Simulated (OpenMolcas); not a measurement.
# HCl (SMILES Cl): PBE0/def2-SVP

What is the vertical electron affinity of HCl at PBE0/def2-SVP? 

The calculation is run with OpenMolcas 26.06.

**1. The molecule**

HCl has 2 atoms, charge 0, and is taken as a singlet. SMILES: `Cl`. Geometry: relaxed at PBE0-D4/def2-TZVP.

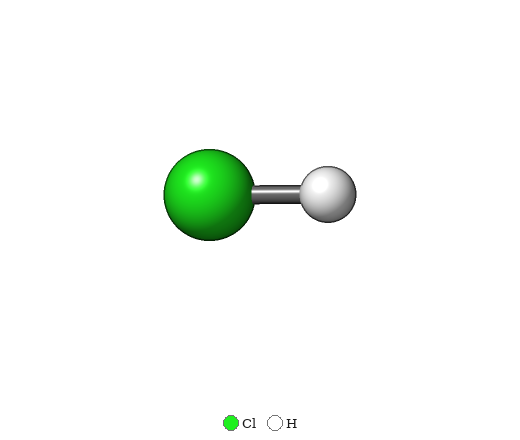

The structure, seen from a chosen angle (chlorine green, hydrogen white).

**2. Energy and forces at PBE0/def2-SVP**

Contents of mol.xyz:

```xyz
2

Cl     0.546000    -0.178500     0.280800
H     -0.546000     0.178500    -0.280800
```

Contents of job.input:

```
* ClH Kohn-Sham DFT

&GATEWAY
  BasLib = $CurrDir
  Coord = mol.xyz
  Basis = def2-SVP
  Group = NoSym

&SEWARD
  GridInput
  Grid=Fine
  End of Grid

&SCF
  KSDFT = PBE0
  PrOrbitals = 1 1

&ALASKA
```

The basis set def2-SVP is read from a file made from the Basis Set Exchange's data (not shown).

Command:

```sh
export MOLCAS_MEM=1860
pymolcas job.input > job.log
```

Output:

```text
--- Start Module: gateway ---
[...]
--- Stop Module: gateway /rc=_RC_ALL_IS_WELL_ ---
[...]
      Basis functions           23
[...]
--- Start Module: scf ---
[...]
       Convergence after   9 Iterations
[...]
::    Total KS-DFT energy                            -460.5020716102
[...]
      Total spin, S                                     0.0000000000
[...]
      Total electronic charge=   18.000000
      Total            charge=   -0.000000
[...]
      Dipole Moment (debye):
      Origin of the operator (angstrom)=    0.5154   -0.1685    0.2651
                   X= -1.1712E+00               Y=  3.8289E-01               Z= -6.0233E-01           Total=  1.3715E+00
      Quadrupole Moment (debye*angstrom):
[...]
--- Stop Module: scf /rc=_RC_ALL_IS_WELL_ ---
--- Start Module: alaska ---
[...]
 *              Molecular gradients               *
 **************************************************
  Irreducible representation: a
 ------------------------------------------------------------------------------------------
                              X                       Y                       Z
 ------------------------------------------------------------------------------------------
  CL1              -3.50021624857710E-03    1.14430146588429E-03   -1.80011121356127E-03
  H2                3.50021624857622E-03   -1.14430146588296E-03    1.80011121356216E-03
 ------------------------------------------------------------------------------------------
--- Stop Module: alaska /rc=_RC_ALL_IS_WELL_ ---
[...]
```

It took 2.4 s on 1 thread of Arm Neoverse V1, shared host; peak memory 0.37 GiB.

**3. The doublet anion**

mol.xyz is that of step 2.

Contents of job.inp:

```
&GATEWAY
  BASLIB = $CurrDir
  COORD = mol.xyz
  BASIS = def2-SVP
  GROUP = NoSym

&SEWARD
  GRIDINPUT
  Grid=Fine
  End of Grid

&SCF
  UHF
  CHARGE = -1
  SPIN = 2
  KSDFT = PBE0
  PRORBITALS = 1 1

&ALASKA
```

The basis set def2-SVP is read from a file made from the Basis Set Exchange's data (not shown).

Command:

```sh
export MOLCAS_MEM=1860
pymolcas job.inp > job.log
```

Output:

```text
--- Start Module: gateway ---
[...]
--- Stop Module: gateway /rc=_RC_ALL_IS_WELL_ ---
[...]
      Basis functions           23
[...]
--- Start Module: scf ---
[...]
       Convergence after  12 Iterations
[...]
::    Total KS-DFT energy                            -460.3791839164
[...]
      Total spin, S                                     0.5003241895
[...]
      Total electronic charge=   19.000000
      Total            charge=   -1.000000
[...]
      Dipole Moment (debye):
      Origin of the operator (angstrom)=    0.5154   -0.1685    0.2651
                   X=  3.2298E+00               Y= -1.0559E+00               Z=  1.6610E+00           Total=  3.7822E+00
      Center of Charge (angstrom)
[...]
--- Stop Module: scf /rc=_RC_ALL_IS_WELL_ ---
[...]
--- Start Module: alaska ---
[...]
 *              Molecular gradients               *
 **************************************************
  Irreducible representation: a
 ------------------------------------------------------------------------------------------
                              X                       Y                       Z
 ------------------------------------------------------------------------------------------
  CL1              -1.22487168999832E-01    4.00438821730292E-02   -6.29934011999068E-02
  H2                1.22487168999831E-01   -4.00438821730292E-02    6.29934011999066E-02
 ------------------------------------------------------------------------------------------
--- Stop Module: alaska /rc=_RC_ALL_IS_WELL_ ---
[...]
```

It took 2.9 s on 1 thread of Arm Neoverse V1, shared host; peak memory 0.37 GiB.

**4. Outcome**

At PBE0/def2-SVP:

| quantity | value |
| --- | --- |
| singlet HCl: total energy | -460.50207 Eh |
| singlet HCl: dipole moment | 1.37 D |
| singlet HCl: HOMO energy | -9.03 eV |
| singlet HCl: LUMO energy | 0.95 eV |
| singlet HCl: HOMO–LUMO gap | 9.98 eV |
| singlet HCl: largest force on an atom | 0.211 eV/Å |
| doublet anion: total energy | -460.37918 Eh |
| doublet anion: HOMO energy (highest over α and β) | 5.98 eV |
| doublet anion: LUMO energy (lowest over α and β) | 9.72 eV |
| doublet anion: ⟨S²⟩ | 0.751 |
| doublet anion: largest force on an atom | 7.376 eV/Å |
| vertical electron affinity (to the doublet anion) | -3.344 eV |

What this shows: The anion lies 3.34 eV (77 kcal/mol) above the neutral: the electron isn't bound at this level, and such a value depends on the basis. Without diffuse functions anions come out too high. The HOMO (doublet anion) lies at positive energy, 5.98 eV; only total energies tell whether the electron is bound.
